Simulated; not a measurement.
**CH3AlBFO (SMILES O=B[CH2][AlH][F]): density, localisation and related maps**

```xyz
8

C     0.9688   -0.6217   -1.0442
Al    0.9916    1.1672   -1.8684
B     0.4387   -0.5367    0.3812
F    -0.2646    1.5646   -2.8750
O     0.0106   -0.3890    1.5068
H     0.3410   -1.2978   -1.6372
H     1.9935   -1.0159   -1.0282
H     2.1418    2.2269   -1.6597
```

Geometry: B3LYP/6-31G*.

The calculation used an electronic-structure code, isolated molecule in a Gaussian basis; Kohn-Sham density functional theory, functional PBE0.

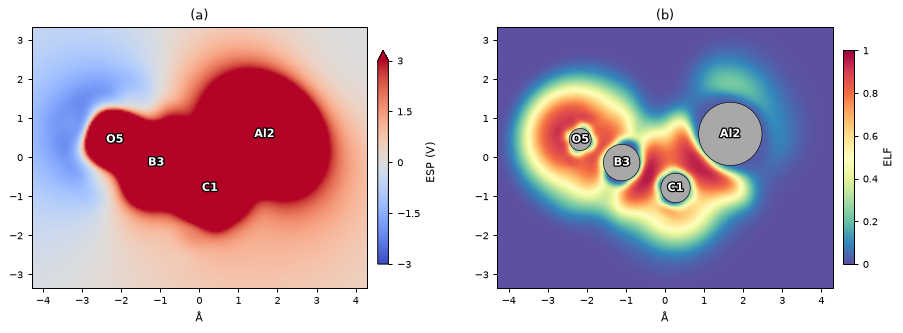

Figure 1. (a) electrostatic potential; (b) electron localisation function on the plane of atoms Al2, C1 and B3. Grey discs cover the atomic cores in the ELF map.

> Read the bonding off the picture.

- The section cuts through C, Al, B and O sites.
- B–O (1.21 Å): the ELF peaks at about 0.85 between the atoms (a polar covalent bond).
- C–B (1.52 Å): the ELF peaks at about 0.95 between the atoms (a covalent bond).
- C–Al (1.97 Å): the ELF peaks at about 0.95 between the atoms; a polar covalent bond.
- The ELF also peaks beside O5, away from the bonds: lone-pair regions.
- In this plane, outside the dense part of the molecule, the potential is most negative (−2.1 V) near O5.

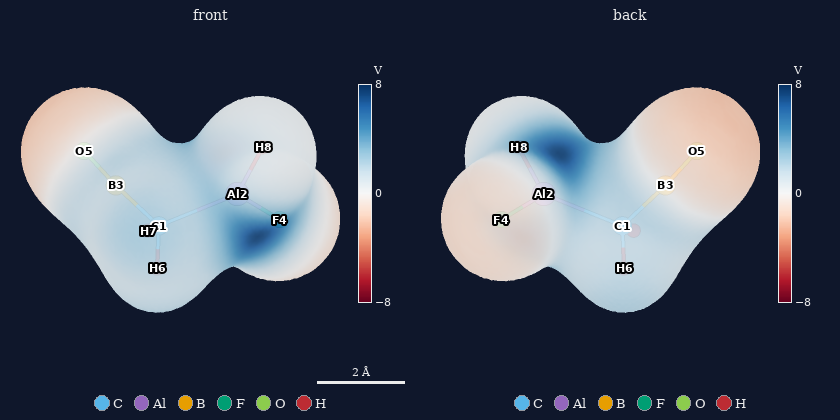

Figure 2. The electrostatic potential painted on the density surface at 0.004 e/bohr³, seen from the front and from behind; the colour scale runs from red (negative) to blue (positive).

> Where is the surface potential most negative and most positive?

The most negative region (about −2.0 V) lies over O5, the most positive (about +7.1 V) over Al2. O5 is a likely acceptor of a hydrogen bond.

> What dipole moment does the calculation give?

Its dipole moment is 3.78 D.

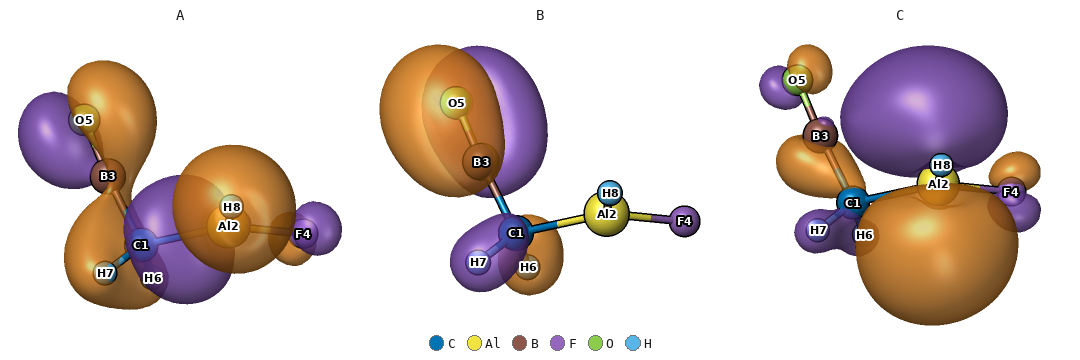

Figure 3. Three frontier orbitals at ±0.08 Å⁻³ᐟ² (orange and purple are the two phases), in no order.

> Which picture is the HOMO−1, the HOMO and the LUMO?

B is the HOMO−1 (−9.78 eV). It lies mainly on O5 (about 70 %) and B3 (about 20 %). A is the HOMO (−8.96 eV). It lies mainly on C1 (about 25 %), O5 (about 25 %), Al2 (about 15 %), H8 (about 15 %) and B3 (about 5 %). C is the LUMO (−1.54 eV). Its weight (Hirshfeld) is mainly on Al2 (about 70 %), B3 (about 5 %), H8 (about 5 %) and C1 (about 5 %).

> What is the HOMO–LUMO gap?

7.42 eV between the orbital energies.

Run time: the run behind this (8 atoms in its input) took 13 s of wall time on one thread of Intel Xeon Platinum 8259CL (Skylake/Cascade Lake). Launch command: `dft run input.yaml --threads 1 --pin off --max-ram 2610MiB --events-out events.jsonl --progress --plain --runs-dir runs`. The host was shared with other jobs. The program was a development build.
